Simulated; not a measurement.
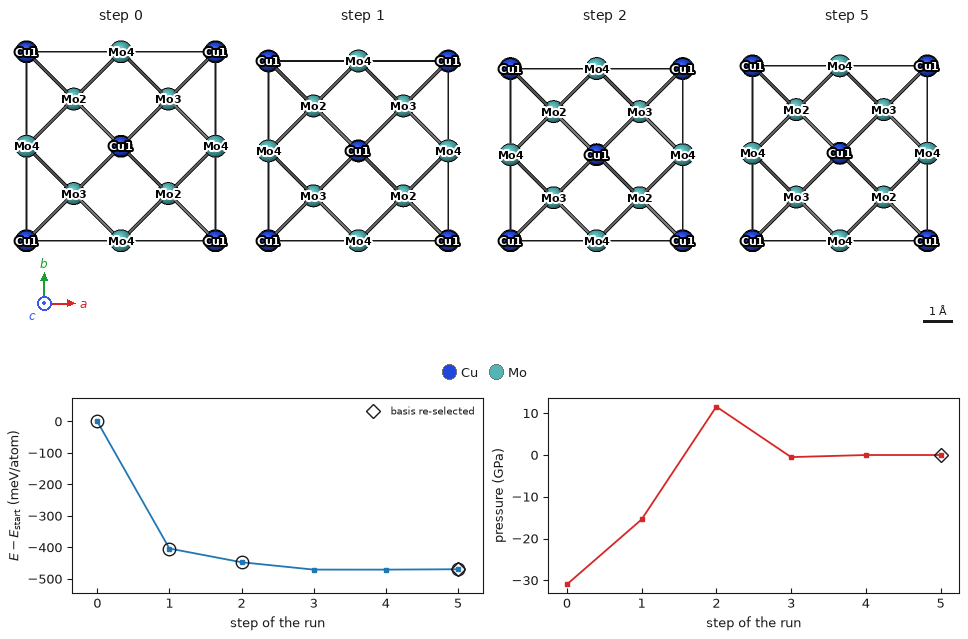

Frames of a relaxation of a crystal of CuMo3 (a generated structure, set up in Fm-3m) (coarse preliminary run), marked on the history of the run. A ball-and-stick model of the conventional cell (4 times the calculation's cell), seen along the c axis. Lengths and directions refer to the drawn axes.

These are results of DFT PBE, scalar-relativistic, plane waves, PAW, not measurements. (plane-wave cutoff 420 eV; k-point mesh 4 × 4 × 4; occupations gaussian; smearing width 0.1 eV; no spin polarisation; cell and atoms relaxed; force threshold 0.04 eV/Å; at most 70 steps)

> What happens along the run?

No atom moves by more than 0.005 Å relative to the cell. The drawn cell changes as follows: a = b = c 6.713 → 6.214 Å (−7.4 %); the volume changes by −20.7 %. Near-neighbour distances that change, for instance: Cu1–Mo2 2.907 → 2.691 Å, Mo2–Mo4 2.907 → 2.691 Å. The space group stays Fm-3m (No. 225). Over 4 accepted moves (5 points after the start) the energy falls by 469 meV per atom. All forces vanish by symmetry, so only the cell relaxes. Pressure: −30.98 GPa at the start and 0.00 GPa at the end. At 1 point the geometry stayed and the basis and grid were re-selected for the new cell (energy shift of 1.2 meV per atom at most each time). Energy changes below include the shifts from bases selected anew. From step 0 to 1: volume −13.9 %, energy −403 meV per atom. From step 1 to 2: volume −12.1 %, energy −43.6 meV per atom. From step 2 to 5: volume +4.8 %, energy −22.3 meV per atom.

Run time: the PBE cell relaxation behind this (4 atoms in its input) took 9.6 s (wall time) on one thread of Arm Neoverse V1, with a peak memory of 0.34 GiB. The command was `dft run input.yaml --threads 1 --pin off --max-ram 2560MiB --backend cpu --events-out ev --progress --plain --runs-dir out`. The host was shared, and the program was a development build.
